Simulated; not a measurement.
# States layer by layer in Bi₂Te₂S quintuple layer monolayer

The density of states of Bi₂Te₂S quintuple layer monolayer, projected onto the atoms of each layer (PBE-D3(BJ), 12 × 12 k-points in the plane). Symbols along the top name the layers, the dashed line is the valence edge. The brightest or darkest 1 % of values share one colour.

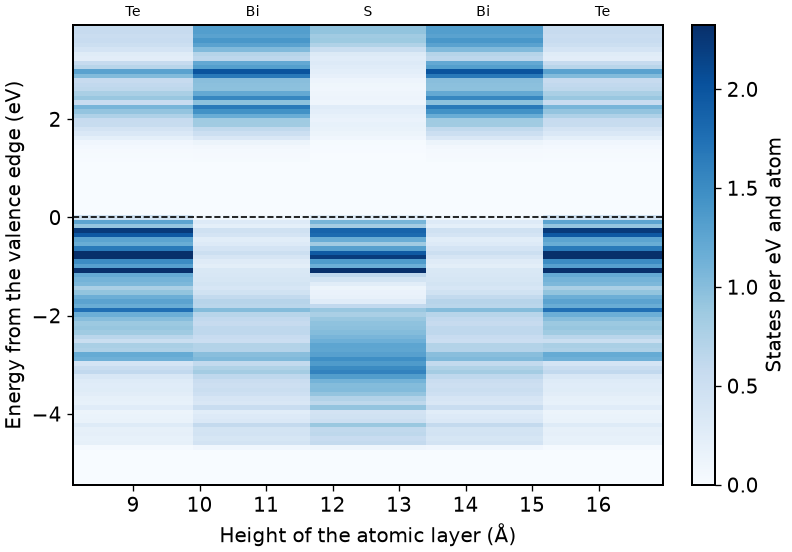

On this mesh of k-points the gap is 0.99 eV, and no layer has states in it. In the top 1 eV of the valence band the Te layers at 9.0 and 16.1 Å have the most states per atom (1.55 per eV), in the lowest 1 eV of the conduction band the Bi layers at 10.8 and 14.3 Å (0.29). Only some of the empty bands were computed, so the map stops below the last of them and may lack states near its top. Spin–orbit coupling is left out. Whether such a sheet can be made isn't tested here.

The run (SCF, bands and DOS, PBE-D3(BJ), Bi2Te2S, 5 atoms, k-mesh 12×12×1, cutoff 420 eV) took 22 s on 2 threads of Intel Xeon Platinum 8375C at 2.90GHz (Ice Lake), shared host.
